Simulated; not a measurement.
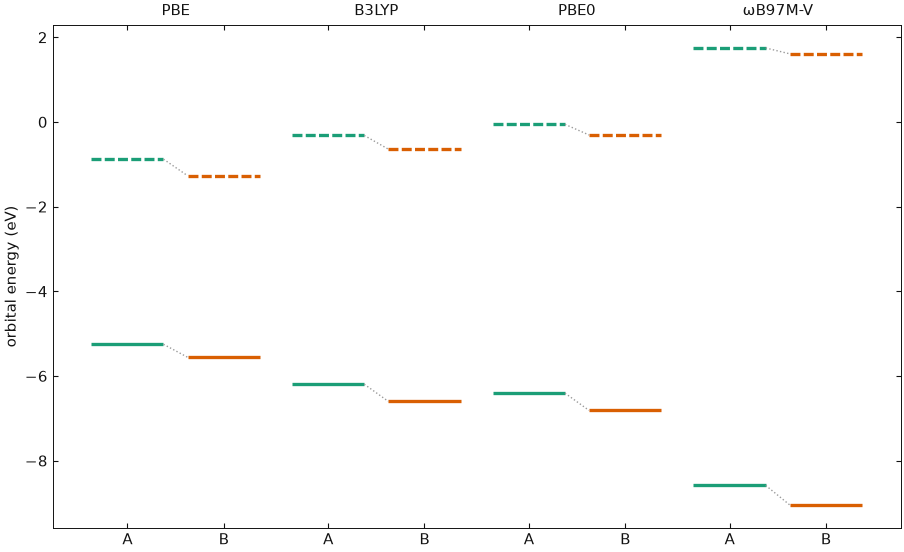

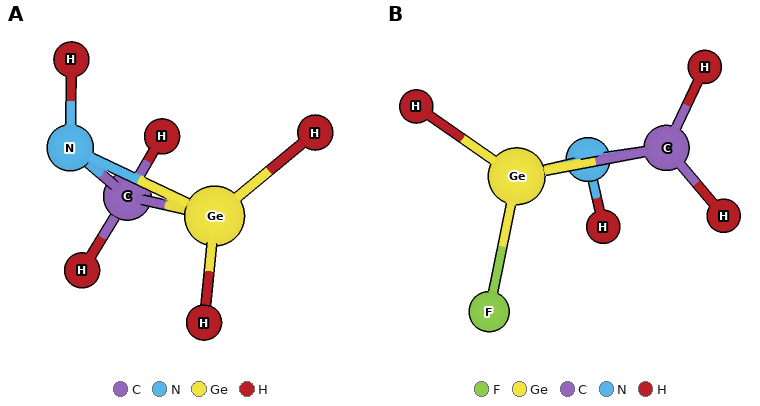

One change: A, CH₅GeN (SMILES [CH2]1[NH][GeH2]1), becomes B, CH₄FGeN (SMILES [F][Ge@H]1[CH2][NH]1). H on Ge is replaced by F. HOMO (solid) and LUMO (dashed) computed in def2-TZVPP at PBE0-D4/def2-TZVP geometries, both minima by their frequencies, gas phase. Empty levels above zero depend strongly on the basis.

What does the change do to HOMO and LUMO?

Answer. PBE: the HOMO falls by 0.31 eV, the LUMO falls by 0.39 eV, and the separation goes from 4.37 to 4.29 eV. B3LYP: the HOMO falls by 0.41 eV, the LUMO falls by 0.32 eV, and the separation goes from 5.88 to 5.96 eV. PBE0: the HOMO falls by 0.41 eV, the LUMO falls by 0.25 eV, and the separation goes from 6.35 to 6.51 eV. ωB97M-V: the HOMO falls by 0.46 eV, the LUMO falls by 0.14 eV, and the separation goes from 10.33 to 10.66 eV.

Do the functionals agree on the effect?

Answer. They agree on the direction for both levels; the HOMO shift lies between −0.46 and −0.31 eV and the LUMO shift between −0.39 and −0.14 eV, while the separations themselves differ by up to 6.4 eV between functionals.
